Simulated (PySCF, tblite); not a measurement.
# C4H6BrNSi2: geometry, infrared bands and NMR shifts

What infrared bands and NMR shifts should C4H6BrNSi2 (`N#CC#C[SiH2][C@H]([SiH3])Br`) show?

Programs: tblite 0.8.0 and PySCF 2.14.0, with density-fitted response routines of our own. Each step states its level of theory. These are calculated values for one molecule in the gas phase, unless marked as measured. Atoms count from 0, in the outputs and in this text.

**1. Starting geometry**

14 atoms, charge 0, multiplicity 1; geometry from: force field or distance geometry start.

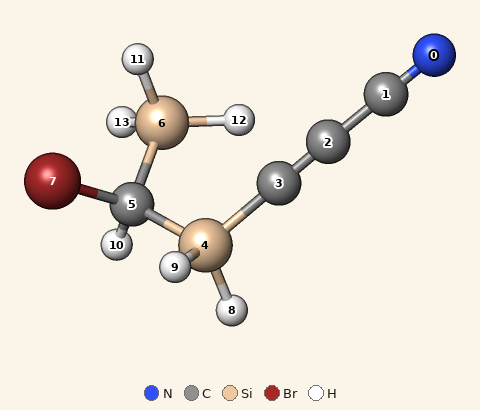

As it starts; nitrogen blue, carbon grey, silicon light orange, bromine red, hydrogen white, atoms numbered; sticks join atoms by distance.

**2. Geometry optimisation with GFN2-xTB**

Job settings and geometry (Å):

```
{"job": {"kind": "relax", "xc": "GFN2-xTB", "basis": "xTB"}, "charge": 0, "multiplicity": 1}
N      3.818700     2.296100     1.852600
C      3.107200     1.576700     1.267100
C      2.264400     0.701300     0.562400
C      1.518900    -0.019600    -0.078700
Si     0.415800    -1.104800    -1.029000
C     -1.374200    -0.900600    -0.546800
Si    -1.699300     0.711100     0.346600
Br    -1.909300    -2.399700     0.546300
H      0.542000    -0.824100    -2.490400
H      0.796800    -2.500400    -0.773500
H     -1.960600    -0.845000    -1.498700
H     -1.757900     0.404000     1.797900
H     -0.713900     1.746400     0.073700
H     -3.049400     1.158000    -0.051800
```

The run is started by

```
> OMP_NUM_THREADS=1 python probes_run.py task.json out
```

This one command runs all jobs of the session in turn.

Log:

```text
step      E/eV     max force
  0    -597.30354    2.588
  1    -597.40714    4.875
  2    -597.46539    2.727
  3    -597.53097    0.437
  4    -597.54886    0.368
  5    -597.56521    1.728
  6    -597.58214    0.409
  7    -597.58799    0.261
  8    -597.59440    0.223
  9    -597.59713    0.208
 10    -597.60024    0.178
 11    -597.60335    0.209
 12    -597.60687    0.267
 13    -597.60907    0.173
 14    -597.61006    0.084
 15    -597.61057    0.073
 16    -597.61115    0.121
 17    -597.61201    0.137
 18    -597.61313    0.100
 19    -597.61434    0.108
 20    -597.61548    0.099
 21    -597.61650    0.101
 22    -597.61747    0.092
 23    -597.61862    0.111
 24    -597.62010    0.128
 25    -597.62205    0.156
 26    -597.62439    0.176
 27    -597.62700    0.184
 28    -597.62999    0.183
 29    -597.63275    0.180
 30    -597.63508    0.173
 31    -597.63746    0.149
 32    -597.63964    0.122
 33    -597.64167    0.131
 34    -597.64379    0.158
 35    -597.64564    0.209
 36    -597.64769    0.179
 37    -597.64952    0.089
 38    -597.65128    0.103
 39    -597.65235    0.097
 40    -597.65462    0.117
 41    -597.65630    0.113
 42    -597.65786    0.112
 43    -597.65917    0.107
 44    -597.66036    0.094
 45    -597.66161    0.116
 46    -597.66310    0.131
 47    -597.66484    0.102
 48    -597.66619    0.081
 49    -597.66662    0.057
 50    -597.66698    0.052
 51    -597.66750    0.054
 52    -597.66811    0.069
 53    -597.66863    0.074
 54    -597.66903    0.048
 55    -597.66946    0.045
 56    -597.66987    0.045
 57    -597.67018    0.043
 58    -597.67042    0.038
 59    -597.67068    0.042
 60    -597.67100    0.040
 61    -597.67130    0.044
 62    -597.67149    0.036
 63    -597.67162    0.029
 64    -597.67173    0.024
 65    -597.67185    0.034
 66    -597.67202    0.049
 67    -597.67224    0.054
 68    -597.67251    0.050
 69    -597.67277    0.037
 70    -597.67294    0.026
 71    -597.67304    0.029
 72    -597.67314    0.031
 73    -597.67333    0.044
 74    -597.67365    0.057
 75    -597.67408    0.053
 76    -597.67444    0.051
 77    -597.67466    0.045
 78    -597.67481    0.035
 79    -597.67500    0.043
 80    -597.67534    0.037
 81    -597.67560    0.052
 82    -597.67584    0.058
 83    -597.67617    0.057
 84    -597.67668    0.065
 85    -597.67729    0.082
 86    -597.67775    0.041
 87    -597.67800    0.054
 88    -597.67821    0.067
 89    -597.67853    0.061
 90    -597.67928    0.074
 91    -597.68046    0.095
 92    -597.68146    0.145
 93    -597.68164    0.126
 94    -597.68252    0.106
 95    -597.68278    0.054
 96    -597.68325    0.054
 97    -597.68409    0.121
 98    -597.68484    0.126
 99    -597.68630    0.143
100    -597.68749    0.102
101    -597.68850    0.099
102    -597.68919    0.067
103    -597.68956    0.062
104    -597.68985    0.047
105    -597.69044    0.066
106    -597.69172    0.107
107    -597.69319    0.145
108    -597.69457    0.116
109    -597.69520    0.146
110    -597.69541    0.099
111    -597.69568    0.056
112    -597.69602    0.083
113    -597.69640    0.070
114    -597.69679    0.068
115    -597.69715    0.047
116    -597.69748    0.050
117    -597.69773    0.053
118    -597.69799    0.044
119    -597.69824    0.048
120    -597.69853    0.050
121    -597.69887    0.069
122    -597.69929    0.066
123    -597.69973    0.054
124    -597.70012    0.057
125    -597.70048    0.059
126    -597.70078    0.048
127    -597.70115    0.043
128    -597.70167    0.062
129    -597.70240    0.080
130    -597.70314    0.063
131    -597.70365    0.051
132    -597.70390    0.046
133    -597.70416    0.040
134    -597.70448    0.038
135    -597.70504    0.066
136    -597.70585    0.082
137    -597.70663    0.053
138    -597.70720    0.063
139    -597.70786    0.088
140    -597.70870    0.080
141    -597.70964    0.110
142    -597.71048    0.122
143    -597.71073    0.111
144    -597.71148    0.067
145    -597.71170    0.040
146    -597.71185    0.024
147    -597.71195    0.033
148    -597.71202    0.058
149    -597.71209    0.025
150    -597.71218    0.026
151    -597.71225    0.028
152    -597.71236    0.029
153    -597.71250    0.034
154    -597.71266    0.033
155    -597.71281    0.049
156    -597.71297    0.040
157    -597.71310    0.030
158    -597.71318    0.025
159    -597.71322    0.020
160    -597.71326    0.016
161    -597.71330    0.027
162    -597.71334    0.026
163    -597.71341    0.030
164    -597.71351    0.036
165    -597.71365    0.048
166    -597.71382    0.047
167    -597.71395    0.027
168    -597.71402    0.016
169    -597.71404    0.013
170    -597.71406    0.007
```

Relaxation path: (not every step is listed)

```tsv
step	energy from step 0 (eV)	largest force (eV/Å)
0	0.0000	2.5880
1	-0.1036	4.8746
2	-0.1618	2.7274
3	-0.2274	0.4373
4	-0.2453	0.3678
5	-0.2617	1.7276
6	-0.2786	0.4086
7	-0.2844	0.2606
8	-0.2909	0.2230
23	-0.3151	0.1105
38	-0.3477	0.1030
53	-0.3651	0.0739
68	-0.3690	0.0504
83	-0.3726	0.0567
98	-0.3813	0.1260
113	-0.3929	0.0699
128	-0.3981	0.0615
143	-0.4072	0.1109
158	-0.4096	0.0247
165	-0.4101	0.0478
166	-0.4103	0.0470
167	-0.4104	0.0275
168	-0.4105	0.0161
169	-0.4105	0.0127
170	-0.4105	0.0070
```

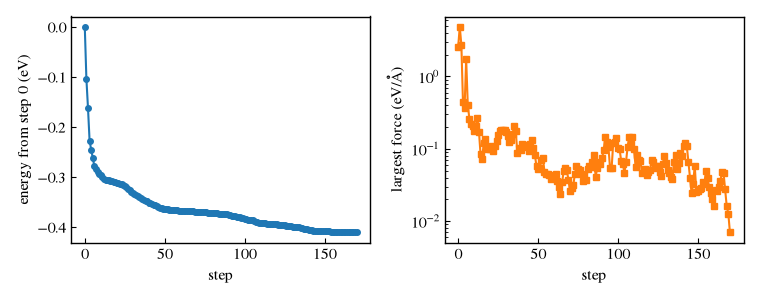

Energy and force, step by step.

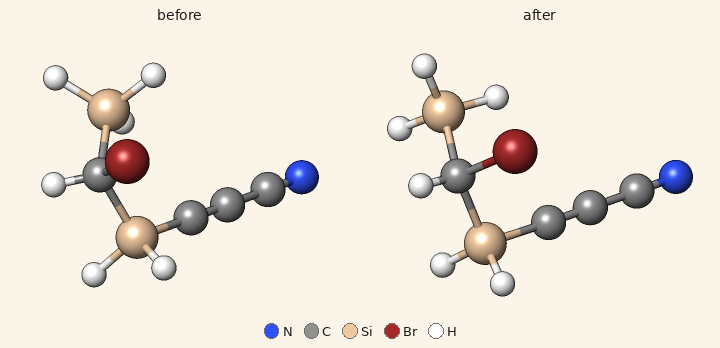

Before and after, at one scale.

Distances of close pairs at the start and the end, largest changes first:

```tsv
bond	before (Å)	after (Å)	change (Å)
C5–Br7	1.931	1.983	+0.052
Si4–C5	1.865	1.909	+0.044
C1–C2	1.405	1.364	-0.041
C5–Si6	1.871	1.912	+0.040
C3–Si4	1.816	1.851	+0.035
C5–H10	1.119	1.090	-0.030
Si4–H8	1.493	1.464	-0.029
Si6–H11	1.485	1.460	-0.025
```

The final coordinates are the input of the step that follows.

**3. Harmonic vibrations with GFN2-xTB**

Job settings and geometry (Å):

```
{"job": {"kind": "ir", "xc": "GFN2-xTB", "basis": "xTB"}, "charge": 0, "multiplicity": 1}
N      3.807802     1.621888     2.434639
C      3.129540     1.076779     1.683893
C      2.322409     0.437103     0.790213
C      1.605350    -0.117961    -0.014975
Si     0.478182    -0.982459    -1.201813
C     -1.272748    -0.841334    -0.454367
Si    -1.933793     0.888412     0.020010
Br    -1.285735    -1.906685     1.217704
H      0.509963    -0.278149    -2.484918
H      0.878256    -2.386796    -1.281008
H     -1.985991    -1.352015    -1.100724
H     -1.009662     1.460632     0.994234
H     -1.977969     1.672590    -1.214960
H     -3.266283     0.707523     0.589905
```

Log:

```text
mode    cm-1     km/mol
  1      22.4      1.48
  2      38.5      1.00
  3     100.8      1.61
  4     120.4      1.44
  5     133.7      0.56
  6     144.3      0.04
  7     157.0      0.66
  8     218.2      2.09
  9     229.8      5.60
 10     298.6     16.41
 11     439.3     13.09
 12     478.8     42.44
 13     495.7      4.58
 14     500.1     11.80
 15     502.3     11.42
 16     530.3     26.18
 17     543.1     30.86
 18     594.0     48.26
 19     673.5    162.05
 20     721.2    241.03
 21     746.9    327.90
 22     757.7    177.43
 23     775.9    182.03
 24     788.8    380.26
 25     832.4     41.04
 26    1050.1     57.01
 27    1070.8     53.10
 28    1131.5     17.97
 29    2245.5     26.17
 30    2260.4     75.69
 31    2276.1    463.21
 32    2282.7    288.60
 33    2303.8    263.71
 34    2310.6    214.99
 35    2349.5    125.47
 36    2958.3     17.98
```

Which atoms move in the most intense modes:

```tsv
cm⁻¹	km/mol	atoms
721	241.0	C5 25 %, H9 25 %, Si4 15 %, H8 15 %
747	327.9	H9 42 %, H8 37 %
776	182.0	H13 50 %, H11 39 %
789	380.3	H12 29 %, H13 27 %, H11 23 %, Si6 12 %
2276	463.2	H12 71 %, H8 20 %
2283	288.6	H9 88 %
2304	263.7	H13 96 %
2311	215.0	H11 96 %
```

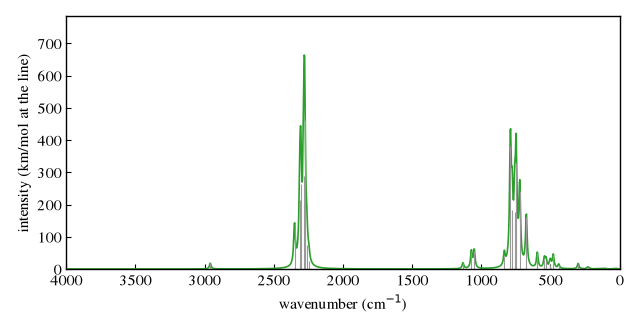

The infrared spectrum from these modes, unscaled. Lines are broadened to a width of 14 cm⁻¹ (Lorentzian).

**4. NMR shieldings: PBE0/pcSseg-1**

Same as in step 3 but for these lines:

```diff
@@ -1,2 +1,2 @@
-{"job": {"kind": "ir", "xc": "GFN2-xTB", "basis": "xTB"}, "charge": 0, "multiplicity": 1}
+{"job": {"kind": "nmr", "xc": "PBE0", "basis": "pcSseg-1"}, "charge": 0, "multiplicity": 1}
 N      3.807802     1.621888     2.434639
```

Method: GIAO PBE0/pcSseg-1 NMR shielding, non-relativistic, gas phase.

Log:

```text
coarse grid: 60832 points
cycle   1  E = -3362.6794985601  dE = -4.144e-01  |g| = 7.932e-01  |ddm| = 3.941e+00
cycle   2  E = -3362.5912557256  dE =  8.824e-02  |g| = 8.418e-01  |ddm| = 1.410e+00
cycle   3  E = -3362.6733440437  dE = -8.209e-02  |g| = 5.137e-01  |ddm| = 1.174e+00
cycle   4  E = -3362.7298319460  dE = -5.649e-02  |g| = 6.229e-02  |ddm| = 4.300e-01
cycle   5  E = -3362.7303754116  dE = -5.435e-04  |g| = 2.707e-02  |ddm| = 7.984e-02
cycle   6  E = -3362.7305470784  dE = -1.717e-04  |g| = 1.272e-02  |ddm| = 2.895e-02
cycle   7  E = -3362.7305881040  dE = -4.103e-05  |g| = 2.147e-03  |ddm| = 1.042e-02
cycle   8  E = -3362.7305891371  dE = -1.033e-06  |g| = 5.641e-04  |ddm| = 2.178e-03
final grid: 124984 points
cycle   9  E = -3362.7306517551  dE =  1.516e-07  |g| = 1.036e-03  |ddm| = 2.996e-03
cycle  10  E = -3362.7306508484  dE =  9.066e-07  |g| = 2.174e-03  |ddm| = 2.804e-03
cycle  11  E = -3362.7306520125  dE = -1.164e-06  |g| = 3.063e-04  |ddm| = 1.975e-03
cycle  12  E = -3362.7306520363  dE = -2.375e-08  |g| = 3.693e-05  |ddm| = 2.859e-04
cycle  13  E = -3362.7306520365  dE = -2.356e-10  |g| = 4.199e-06  |ddm| = 3.393e-05
converged SCF energy = -3362.7306520365

GIAO shielding tensors (ppm)
atom      isotropic    diamagn.    paramagn.     s11        s22        s33       span
  0 N      -41.234     341.952    -383.186   -226.239   -222.907    325.444    551.683
  1 C       75.674     265.830    -190.156    -31.310    -31.000    289.332    320.642
  2 C       97.122     247.733    -150.611     13.640     15.713    262.013    248.373
  3 C       97.107     256.287    -159.179     -2.763      3.359    290.726    293.489
  4 Si     404.729     879.718    -474.990    367.602    397.699    448.886     81.284
  5 C      166.364     256.201     -89.837    145.282    150.182    203.629     58.346
  6 Si     412.060     879.313    -467.253    380.871    394.898    460.411     79.540
  7 Br    2247.608    3123.484    -875.877   1805.471   1931.480   3005.872   1200.401
  8 H       26.924      28.153      -1.229     23.291     24.356     33.124      9.834
  9 H       26.966      27.389      -0.423     23.283     25.012     32.604      9.321
 10 H       29.203      29.974      -0.771     22.745     27.151     37.713     14.968
 11 H       27.399      29.400      -2.000     23.556     27.284     31.358      7.801
 12 H       27.431      29.018      -1.586     23.417     24.895     33.982     10.565
 13 H       27.444      28.752      -1.308     23.249     25.873     33.210      9.962
```

It took 89 s on 1 thread of Arm Neoverse N1, shared host; peak memory 1 GiB.

Shifts follow as δ = σ(reference) − σ, with reference shieldings (ppm) from runs at the same level and on the same kind of geometry: ¹H TMS 31.72, ¹³C TMS 186.9, ²⁹Si TMS 349.2, ¹⁵N NH3 267.7, ⁷⁹Br HBr 2622. The references are single molecules in the gas phase, so shifts against H2O, NH3, PH3, H3PO4 or CFCl3 are not on the usual liquid scales and can be off by tens of ppm. Atoms listed in one row are averaged.

```tsv
atoms	environment	σ (ppm)	δ (ppm)	δ scaled to CDCl3
C1	nitrile carbon	75.7	111.3	106.7
C3	alkyne carbon	97.1	89.8	85.7
C2	alkyne carbon	97.1	89.8	85.7
C5	sp3 CH bonded to Br and 2 Si	166.4	20.6	3.3
H8	hydrogen on a silicon bonded to 2 C	26.92	4.79	–
H9	hydrogen on a silicon bonded to 2 C	26.97	4.75	–
H11, H12, H13	hydrogen on a silicon bonded to C	27.42	4.29	–
H10	hydrogen on an sp3 CH bonded to Br and 2 Si	29.20	2.51	2.48
N0	nitrile nitrogen	-41.2	309.0	–
Si4	silicon bonded to 2 C, 2 H	404.7	-55.6	–
Si6	silicon bonded to C, 3 H	412.1	-62.9	–
Br7	bromine bonded to C	2248	374	–
```

The scaled column applies a straight-line fit of computed shieldings to shifts measured in CDCl3, with any fitted terms for Cl, Br or S neighbours (root-mean-square error 0.16 ppm for H, 1.9 ppm for C).

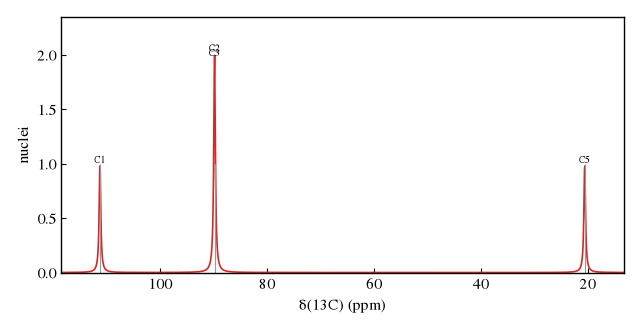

¹³C lines at the computed shifts, without couplings. Lines are broadened to a width of 0.36 ppm (Lorentzian).

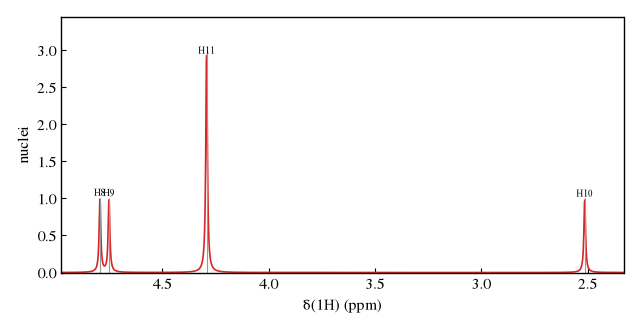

¹H lines at the computed shifts, without couplings. Lines are broadened to a width of 0.01 ppm (Lorentzian).

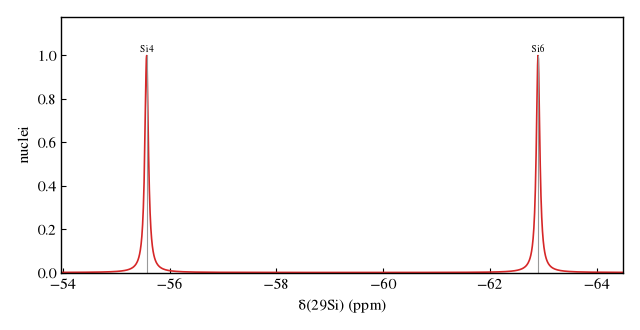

²⁹Si lines at the computed shifts, without couplings. Lines are broadened to a width of 0.08 ppm (Lorentzian).

The run also stored atomic charges by several schemes (e):

```tsv
atoms	Mulliken	IAO	Hirshfeld	ESP fit
N0	-0.21	-0.19	-0.17	-0.43
C1	-0.14	0.14	0.09	0.50
C2	0.22	-0.04	-0.01	-0.13
C3	-0.21	-0.26	-0.10	-0.19
Si4	0.74	0.79	0.36	0.58
C5	-0.77	-0.68	-0.18	-0.72
Si6	0.56	0.62	0.30	0.44
Br7	-0.13	-0.05	-0.02	-0.02
```

IAO charges:

N0 -0.19; C1 0.14; C2 -0.04; C3 -0.26; Si4 0.79; C5 -0.68; Si6 0.62; Br7 -0.05; H8 -0.11; H9 -0.09; H10 0.18; H11 -0.10; H12 -0.12; H13 -0.10

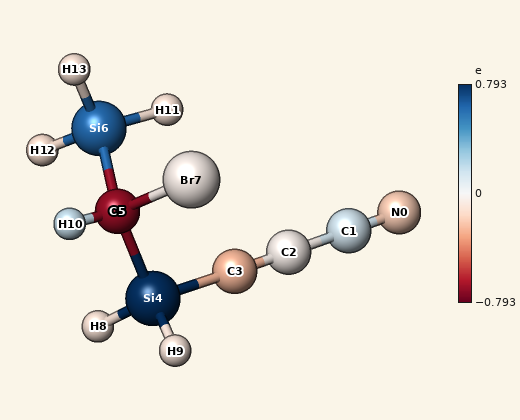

IAO charges, as colours on the atoms.

Mayer bond orders: N0–C1 2.87, C1–C2 1.10, C2–C3 2.17, C3–Si4 0.93, Si4–C5 0.84, C5–Si6 0.81, C5–Br7 0.98.

Orbitals, density, ELF and potential are computed afterwards from the orbital file.

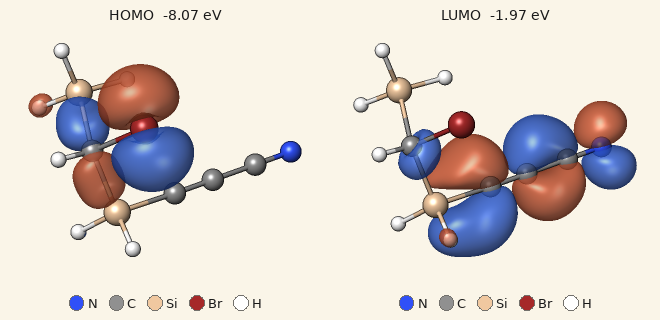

PBE0/pcSseg-1 orbitals near the gap, drawn at the value that encloses 70 % of each; the two colours are the two signs.

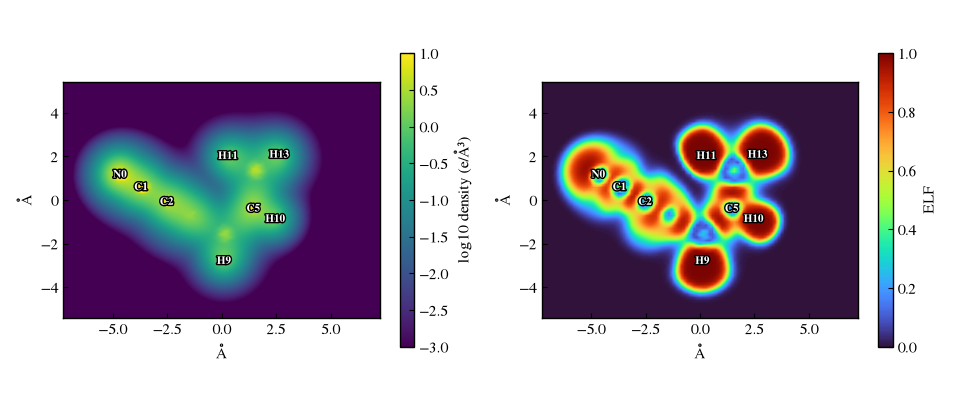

Density (left) and ELF (right) in a plane through or near 8 of the atoms.

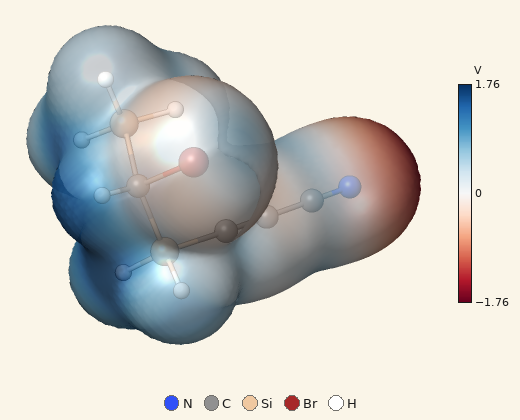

The potential that a unit positive charge feels on the 0.002 e/bohr³ surface, from -1.51 V near N0 to 1.76 V near H10.

**5. Outcome**

| quantity | value |
| --- | --- |
| strongest single infrared mode (GFN2-xTB) | 2276 cm⁻¹, 463 km/mol |
| zero-point energy (GFN2-xTB) | 47.3 kcal/mol |
| ¹³C shifts against TMS (PBE0/pcSseg-1) | 111.3, 89.8, 89.8, 20.6 ppm |
| ¹H shifts against TMS (PBE0/pcSseg-1, means over atoms taken as alike) | 4.79, 4.75, 4.29, 2.51 ppm |
| ¹⁵N shifts against NH3 (PBE0/pcSseg-1) | 309.0 ppm |
| ²⁹Si shifts against TMS (PBE0/pcSseg-1) | -55.6, -62.9 ppm |
| ⁷⁹Br shifts against HBr (PBE0/pcSseg-1) | 374 ppm |
| surface potential, least and greatest | -1.51 V and 1.76 V |

**Reading.** The optimisation took 170 steps and gained 0.411 eV; among the close pairs (by a distance rule), C5–Br7 changed most, from 1.931 to 1.983 Å. No mode is imaginary among the 36: a minimum at this level. The strongest single mode, at 2276 cm⁻¹, moves mainly H12. GFN2-xTB is a fitted tight-binding method: band positions and strengths are rough. Its intensities can rank the bands wrongly. C5 stands next to heavy halogen, whose spin-orbit shielding this run leaves out, so the computed shift lies too far downfield, most of all for carbon beside Br or I. C1 (nitrile carbon) lies farthest downfield among carbon, at 111.3 ppm; typical of a nitrile. At PBE0/pcSseg-1: The widest tensor belongs to Br7: span 1200 ppm, with a paramagnetic part of -876 ppm. By nearest atom (PBE0/pcSseg-1), the HOMO sits on Br7 70 %; C5 12 % and the LUMO on C3 27 %; N0 20 %. Spin-orbit coupling is left out, which matters for shieldings and couplings at and beside the heavy atoms.
